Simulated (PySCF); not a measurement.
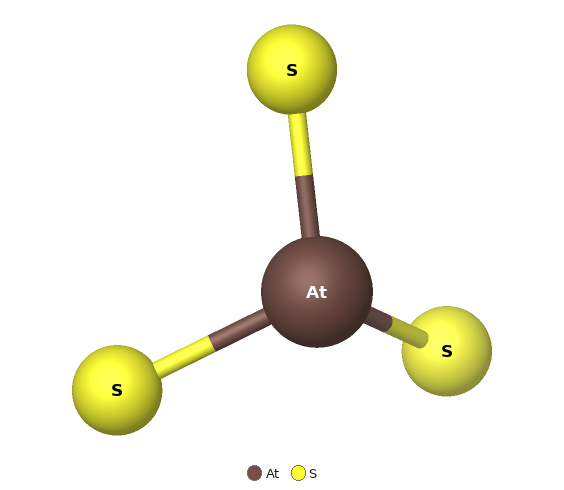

Ball-and-stick drawing of a structure.

Charge −1, singlet.

Description:

It has 4 atoms: 3 sulfur and 1 astatine (S3At(-)). This geometry has C3v symmetry. Coordination: 1 At trigonal pyramidal.

More results for the same structure follow; atom numbers are the same in all pictures, views and colours differ. Computed geometry: PBE0/def2-SVPD with core potentials optimisation.

### Thermal motion

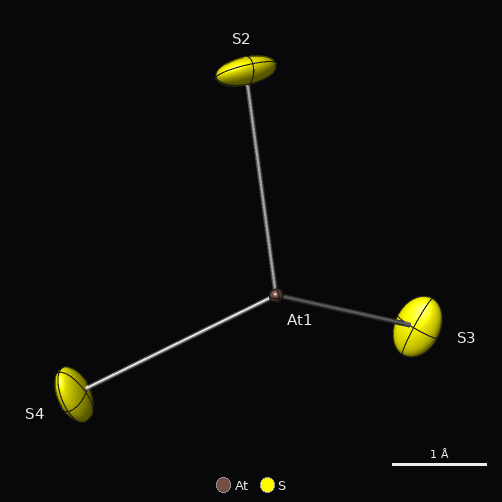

Displacement ellipsoids at the 50 % level, enlarged 2 times, from the internal vibrations of the free molecule (harmonic, no overall translation or rotation; no half-axis is drawn under 0.075 Å). Vibrations computed with RKS-based PBE0, At def2-SVPD with ECP60, S def2-SVPD; scalar-relativistic core potentials; density fitting (PySCF 2.14.0). Temperature: 400 K.

Question: Which atom moves most?

Answer: S2, S3, S4, with U_eq = 0.0071 Å².

List U_eq and the three principal root-mean-square amplitudes for each kind of atom.

```tsv
atom	U_eq (Å²)	rms amplitudes (Å)
At1	0.00052	0.020, 0.020, 0.027
S2, S3, S4	0.0071	0.047, 0.080, 0.112
```

### Electronic properties

Level of theory: RKS-based PBE0, At def2-SVPD with ECP60, S def2-SVPD; scalar-relativistic core potentials; density fitting (PySCF 2.14.0).

Computed properties:

- HOMO energy (Kohn–Sham orbital): −2.66 eV
- mean static polarisability: 148.0 bohr³
- ideal-gas entropy at 298 K (rigid rotor, harmonic): 347.2 J/(mol K)
- harmonic zero-point energy: 8.3 kJ/mol

### Charges

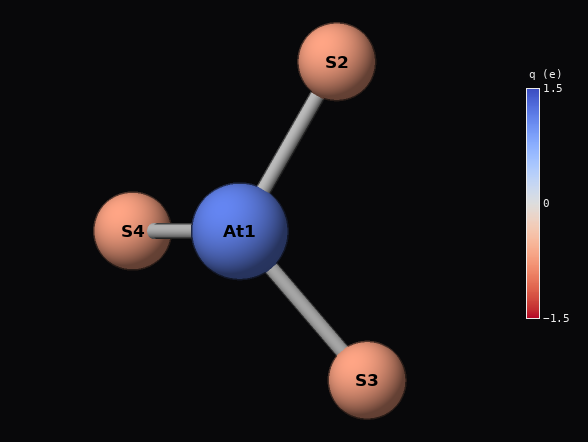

Atoms are coloured by their atomic polar tensor charges. Method: RKS-based PBE0, At def2-SVPD with ECP60, S def2-SVPD; scalar-relativistic core potentials; density fitting (PySCF 2.14.0).

List the atomic polar tensor charges.

```json
{"atom": "At1", "value (e)": "1.13"}
{"atom": "S2", "value (e)": "−0.71"}
{"atom": "S3", "value (e)": "−0.71"}
{"atom": "S4", "value (e)": "−0.71"}
```

The PySCF run behind this (4 atoms in its input) took 38 s on 2 threads of Arm Neoverse V2. The host was shared with other jobs, which can slow a run.
